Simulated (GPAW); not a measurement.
# Collinear magnetic orders of Fe3 on Ta4 110 with GPAW

Does Fe3 on Ta4 110 prefer parallel or opposed moments, or none?

Calculated with GPAW 26.7.0; PBE; plane waves with GPAW's PAW setups, scalar-relativistic.

## 1. The structure

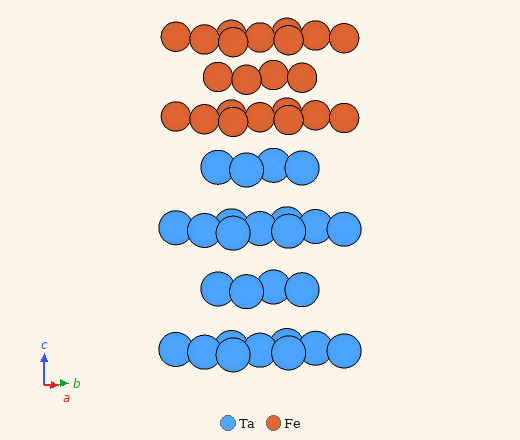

The starting structure, seen from the side, with the c axis up (tantalum blue, iron orange). 2×2×1 cells are drawn. Some periodic images of atoms are drawn too.

The cell holds 7 atoms: 4 Ta and 3 Fe. Its edges and angles: a = 2.860 Å, b = 2.860 Å, c = 23.991 Å, α = 90.0°, β = 90.0°, γ = 109.5°. ideal sites on the substrate's mesh, layer spacings from atomic volumes, unrelaxed, 12 A of vacuum. Vacuum lies along c.

As a file:

```cif
data_structure
_symmetry_space_group_name_H-M 'P 1'
_symmetry_Int_Tables_number 1
_cell_length_a 2.8605
_cell_length_b 2.8605
_cell_length_c 23.9906
_cell_angle_alpha 90.000
_cell_angle_beta 90.000
_cell_angle_gamma 109.471
_cell_volume 185.07
loop_
_atom_site_label
_atom_site_type_symbol
_atom_site_fract_x
_atom_site_fract_y
_atom_site_fract_z
_atom_site_occupancy
Ta1 Ta 0.00000 0.00000 0.25010 1
Ta2 Ta 0.50000 0.50000 0.34736 1
Ta3 Ta 0.00000 0.00000 0.44462 1
Ta4 Ta 0.50000 0.50000 0.54187 1
Fe5 Fe 0.00000 0.00000 0.62238 1
Fe6 Fe 0.50000 0.50000 0.68614 1
Fe7 Fe 0.00000 0.00000 0.74990 1
```

## 2. Start 1: ferro +++

The parallel start comes first: it fits the smallest cell, keeps the most symmetry and shows whether parallel moments form.

order1.py reads:

```python
import json
import numpy as np
from ase import Atoms
from ase.parallel import paropen, parprint
from gpaw import GPAW

atoms = Atoms(['Ta', 'Ta', 'Ta', 'Ta', 'Fe', 'Fe', 'Fe'],
    cell=[[1.6515, -2.335574, 0.0],
         [1.6515, 2.335574, 0.0],
         [0.0, 0.0, 23.990563]],
    scaled_positions=[[0.0, 0.0, 0.250098],
         [0.5, 0.5, 0.347357],
         [0.0, 0.0, 0.444616],
         [0.5, 0.5, 0.541875],
         [0.0, 0.0, 0.622384],
         [0.5, 0.5, 0.686143],
         [0.0, 0.0, 0.749902]],
    pbc=True,
    magmoms=[0.0, 0.0, 0.0, 0.0, 2.6, 2.6, 2.6])
atoms.calc = GPAW(mode={'name': 'pw', 'ecut': 450},
    xc='PBE',
    kpts={'size': (18, 18, 1), 'gamma': True},
    occupations={'name': 'fermi-dirac', 'width': 0.05},
    convergence={'density': 1e-05, 'energy': 1e-05},
    maxiter=200,
    mixer={'name': 'pulay', 'beta': 0.03, 'nmaxold': 8, 'weight': 100},
    symmetry={'tolerance': 1e-4},
    txt='order1.txt')
e = atoms.get_potential_energy(force_consistent=True)
res = {'free_energy': e, 'energy_sigma0': atoms.get_potential_energy(), 'fermi_energy': atoms.calc.get_fermi_level()}
res['moments'] = atoms.get_magnetic_moments().tolist()
res['total'] = atoms.get_magnetic_moment()
parprint('site moments (muB):', np.round(res['moments'], 3))
parprint(f"total moment: {res['total']:.3f} muB")
parprint(f'free energy: {e:.6f} eV')
atoms.calc.write('order1.gpw')
with paropen('results.json', 'w') as f:
    json.dump(res, f)
```

Started as:

```sh
OMP_NUM_THREADS=1 mpirun -n 4 gpaw python order1.py > order1.log
```

Numbers of over 12 decimals in the logs are rounded to 6 here.

Output:

```text
site moments (muB): [-6.000e-03  1.000e-03 -3.100e-02 -1.260e-01  1.978e+00  2.321e+00
  2.804e+00]
total moment: 6.968 muB
free energy: -63.331412 eV

--- order1.txt ---
Input parameters:
  mode=PW(ecut=450),
  convergence={'density': 1e-05, 'energy': 1e-05},
  kpts=MonkhorstPack(size=(18, 18, 1), gamma=True),
  maxiter=200,
  mixer=Pulay(name='pulay', nmaxold=8, beta=0.03, weight=100, sigma=0.015, g_ss=None),
  occupations=Occupations(name='fermi-dirac', width=0.05),
  symmetry=Symmetry(tolerance=0.0001),
  xc=XC(name='PBE')

Diagonalizing LCAO Hamiltonian
Converting LCAO to pw mode

       Fe
           Fe

       Fe

           Ta

       Ta

           Ta

       Ta

Atoms  # Å, Bohr magnetons
|   | symbol |        x |        y |         z |    initial magnetic moments |
|---|--------|----------|----------|-----------|-----------------------------|
| 0 |     Ta | 0.000000 | 0.000000 |  5.999992 | ( 0.0000,  0.0000,  0.0000) |
| 1 |     Ta | 1.651500 | 0.000000 |  8.333290 | ( 0.0000,  0.0000,  0.0000) |
| 2 |     Ta | 0.000000 | 0.000000 | 10.666588 | ( 0.0000,  0.0000,  0.0000) |
| 3 |     Ta | 1.651500 | 0.000000 | 12.999886 | ( 0.0000,  0.0000,  0.0000) |
| 4 |     Fe | 0.000000 | 0.000000 | 14.931343 | ( 0.0000,  0.0000,  2.6000) |
| 5 |     Fe | 1.651500 | 0.000000 | 16.460957 | ( 0.0000,  0.0000,  2.6000) |
| 6 |     Fe | 0.000000 | 0.000000 | 17.990571 | ( 0.0000,  0.0000,  2.6000) |

Unit cell  # Å
| periodic |        x |         y |         z |   lengths |     angles |
|----------|----------|-----------|-----------|-----------|------------|
|      yes | 1.651500 | -2.335574 |  0.000000 |  2.860482 |  90.000000 |
|      yes | 1.651500 |  2.335574 |  0.000000 |  2.860482 |  90.000000 |
|      yes | 0.000000 |  0.000000 | 23.990563 | 23.990563 | 109.471228 |

Number of symmetries: 4

BZ-sampling:
  Number of BZ points: 324
  Number of IBZ points: 91

  Monkhorst-Pack size: [18, 18, 1]
  Monkhorst-Pack shift: [0.027778, 0.027778, 0.0]

K-points  # in reciprocal-cell coordinates
|     |                                coordinates |     weight |
|-----|--------------------------------------------|------------|
|   0 | ( -0.00000000,  -0.00000000,   0.00000000) | 0.00308642 |
|   1 | (  0.05555556,  -0.05555556,   0.00000000) | 0.00617284 |
|   2 | (  0.05555556,  -0.00000000,   0.00000000) | 0.01234568 |
|   3 | (  0.05555556,   0.05555556,   0.00000000) | 0.00617284 |
|   4 | (  0.11111111,  -0.11111111,   0.00000000) | 0.00617284 |
|   5 | (  0.11111111,  -0.05555556,   0.00000000) | 0.01234568 |
|   6 | (  0.11111111,  -0.00000000,   0.00000000) | 0.01234568 |
|   7 | (  0.11111111,   0.05555556,   0.00000000) | 0.01234568 |
|   8 | (  0.11111111,   0.11111111,   0.00000000) | 0.00617284 |
|   9 | (  0.16666667,  -0.16666667,   0.00000000) | 0.00617284 |
| ... |                                            |            |
|  90 | (  0.50000000,   0.50000000,   0.00000000) | 0.00308642 |

Plane wave coefficients: 4062
Cutoff: 450.000000 eV

Spin-components: 2 (collinear spins)
Bands:           55
Projectors:      42
Spin-degeneracy: 1
Datatype:        complex128

Parallelization:
  kpt:    4
  domain: 1
  band:   1

Density:
  Valence electrons: 76.0
  Components: 2
  Grid points: [ 14  14 120]
  Charge: 0.0  # |e|

Potential:
  Grid points: [ 14  14 120]

species:
  Ta:
    name:    Tantalum
    Z:       73.0
    valence: 13
    core:    60
    charge:  0.0  # [|e|]
    compensation charges:
      type: gauss
      rc: 0.42  # [Å]
      lmax: 2
    cutoffs:
      filter: 2.36  # [Å]
      core: 3.45  # [Å]
    projectors
    | kind |    occ | energy [eV] | rcut [Å] |
    |------|--------|-------------|----------|
    |   5s |  2.000 |     -72.790 |    1.365 |
    |   6s |  2.000 |      -5.429 |    1.365 |
    |   5p |  6.000 |     -39.427 |    1.349 |
    |   6p |  0.000 |      -1.396 |    1.349 |
    |   5d |  3.000 |      -3.603 |    1.307 |
    |    d |        |      23.609 |    1.307 |

    Using partial waves for Ta as LCAO basis

  Fe:
    name:    Iron
    Z:       26.0
    valence: 8
    core:    18
    charge:  0.0  # [|e|]
    compensation charges:
      type: gauss
      rc: 0.33  # [Å]
      lmax: 2
    cutoffs:
      filter: 2.06  # [Å]
      core: 2.67  # [Å]
    projectors
    | kind |    occ | energy [eV] | rcut [Å] |
    |------|--------|-------------|----------|
    |   4s |  2.000 |      -5.291 |    1.164 |
    |   4p |  0.000 |      -1.326 |    1.058 |
    |   3d |  6.000 |      -7.505 |    1.058 |
    |    s |        |      21.920 |    1.164 |
    |    p |        |      25.885 |    1.058 |
    |    d |        |      19.706 |    1.058 |

    Using partial waves for Fe as LCAO basis

Reference energy: -1800548.129403  # eV

eigensolver:
  PPCG
  Converge bands: occupied
  niter=2

density mixing:
  Pulay-Mixer
  Linear mixing parameters: 0.03
  Old densities: 8
  Fourier metric: weight=100, sigma=0.015

occupation numbers:
  Fermi-Dirac:
    width: 0.0500  # eV

poisson solver:
  ecut: 3600.000000  # eV

xc functional:
  name: PBE with 2 nearest neighbor stencil

convergence criteria:
- Maximum integral of absolute [dens]ity change: 1e-05 electrons / valence electron
- Maximum [total energy] change in last 3 cyles: 1e-05 eV / valence electron
- Maximum integral of absolute [eigenst]ate change: 4e-08 eV^2 / valence electron
maximum number of iterations: 200

SCF iterations
|iter     |      energy | eigst |  dens |  magmom |
|---------|-------------|-------|-------|---------|
|iter:   1|       0s |  -66.620957 | +0.22 |       |  +7.8138|
|iter:   2|      10s |  -73.346172 | -0.81 | -0.90 |  +7.7721|
|iter:   3|      19s |  -64.626063 | -1.39 | -0.75 |  +7.7598|
|iter:   4|      29s |  -64.181263 | -2.36 | -1.06 |  +7.7426|
|iter:   5|      39s |  -63.671048 | -1.76 | -1.10 |  +7.6849|
|iter:   6|      49s |  -63.636432 | -2.51 | -1.17 |  +7.6774|
|iter:   7|      58s |  -63.166997 | -1.37 | -1.18 |  +7.5342|
|iter:   8|      68s |  -63.148875 | -2.32 | -1.36 |  +7.5030|
|iter:   9|      77s |  -63.139348 | -3.09 | -1.40 |  +7.4835|
|iter:  10|      87s |  -63.194642 | -1.99 | -1.41 |  +7.3367|
[... 36 iterations left out ...]
|iter:  47|     404s |  -63.298637c| -8.11c| -4.25 |  +6.9683|
|iter:  48|     410s |  -63.298638c| -7.49c| -4.31 |  +6.9682|
|iter:  49|     415s |  -63.298638c| -7.86c| -4.47 |  +6.9682|
|iter:  50|     419s |  -63.298638c| -8.01c| -4.51 |  +6.9682|
|iter:  51|     424s |  -63.298638c| -8.42c| -4.57 |  +6.9682|
|iter:  52|     428s |  -63.298637c| -8.28c| -4.60 |  +6.9683|
|iter:  53|     433s |  -63.298637c| -8.26c| -4.68 |  +6.9683|
|iter:  54|     437s |  -63.298636c| -8.40c| -4.81 |  +6.9684|
|iter:  55|     442s |  -63.298636c| -8.66c| -4.97 |  +6.9684|
|iter:  56|     446s |  -63.298636c| -8.72c| -5.07c|  +6.9684|

Converged in 56 steps
Energy contributions relative to reference atoms: (reference = -1800548.129403)

Energy contributions:
  Kinetic:          56.166057
  Coulomb:         -53.630613
  Zero:             -0.605688
  External:          0.000000
  Xc:              -65.195615
  Entropy:          -0.065553
  Spinorbit:         0.000000
  ----------------------------
  Free energy:     -63.331412
  Extrapolated:    -63.298636

dipole moment: (-39.818877, -0.000000, 0.114727)  # |e|*Ang

Total magnetic moment: (0.000000, 0.000000, 6.968407)

Local magnetic moments
|        x |        y |         z |
|----------|----------|-----------|
| 0.000000 | 0.000000 | -0.005862 |  # Ta   0
| 0.000000 | 0.000000 |  0.001457 |  # Ta   1
| 0.000000 | 0.000000 | -0.031404 |  # Ta   2
| 0.000000 | 0.000000 | -0.126339 |  # Ta   3
| 0.000000 | 0.000000 |  1.977792 |  # Fe   4
| 0.000000 | 0.000000 |  2.321445 |  # Fe   5
| 0.000000 | 0.000000 |  2.803659 |  # Fe   6

Fermi level: 4.845
Eigenvalues  # (at kpt = [-0.000, -0.000, 0.000])
| band index |      eig [eV] | occ [0-1] |      eig [eV] | occ [0-1] |
|------------|---------------|-----------|---------------|-----------|
|          0 |       -62.535 |     1.000 |       -62.538 |     1.000 |
|        ... |               |           |               |           |
|         28 |         2.890 |     1.000 |         4.230 |     1.000 |
|         29 |         2.930 |     1.000 |         4.452 |     1.000 |
|         30 |         3.030 |     1.000 |         4.528 |     0.998 |
|         31 |         3.084 |     1.000 |         4.739 |     0.894 |
|         32 |         3.231 |     1.000 |         4.860 |     0.427 |
|         33 |         3.389 |     1.000 |         4.947 |     0.115 |
|         34 |         3.469 |     1.000 |         5.239 |     0.000 |
|         35 |         3.864 |     1.000 |         5.288 |     0.000 |
|         36 |         3.949 |     1.000 |         5.381 |     0.000 |
|         37 |         4.192 |     1.000 |         5.435 |     0.000 |
|         38 |         4.454 |     1.000 |         5.721 |     0.000 |
|         39 |         4.610 |     0.991 |         5.818 |     0.000 |
|         40 |         4.865 |     0.402 |         5.840 |     0.000 |
|         41 |         5.107 |     0.005 |         6.002 |     0.000 |
|         42 |         5.175 |     0.001 |         6.019 |     0.000 |
|         43 |         5.286 |     0.000 |         6.081 |     0.000 |
|        ... |               |           |               |           |
|         54 |         8.822 |     0.000 |         8.774 |     0.000 |

No gap
No difference between direct/indirect transitions
```

Elapsed: 7.8 min, on 4 MPI ranks of AMD EPYC 7B13 (Zen 3), shared host; peak memory 1.6 GiB.

Spin moment in the augmentation sphere by atom:

```csv
atom,spin moment in the augmentation sphere (μB)
Ta1,-0.01
Ta2,0.00
Ta3,-0.03
Ta4,-0.13
Fe5,1.98
Fe6,2.32
Fe7,2.80
```

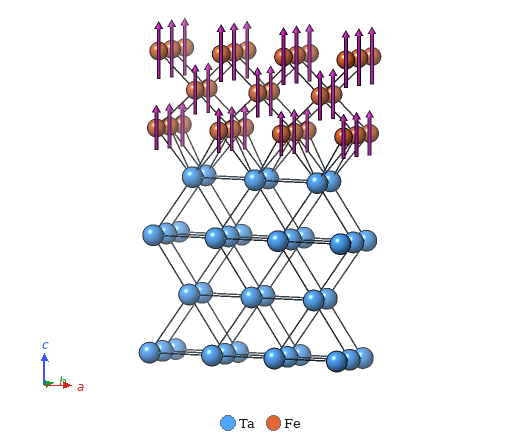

Spin moment in the augmentation sphere as arrows, the longest 2.80 μB. Up and down stand for the sign. Arrows give size and sign along the axis of quantisation, drawn up and down the page. Bonds to atoms that aren't drawn are left out. 3×2×1 cells are drawn. Some periodic images of atoms are drawn too.

Read from the output:

- magnetization: 6.968 μB
- final state: ferromagnetic

After 56 cycles the largest moment stands at 2.80 μB.

(Part 1 of 2 ends here.)

[Logs and program files are shortened in this print: banners, set-up blocks, solver, clock and traceback lines can be left out without a mark of their own.]

[Logs are printed without paths, hosts, clocks, repeated set-up lines and the standing remarks that a program may print on its own settings, such as how far it seeks lower states.]

[Hosts, paths, dates, database ids (printed as entryN), source tags and the programs' standing remarks are cut or masked in the printed files.]

[Where a cell is said to come from a database of computed structures, the database is the Materials Project.]
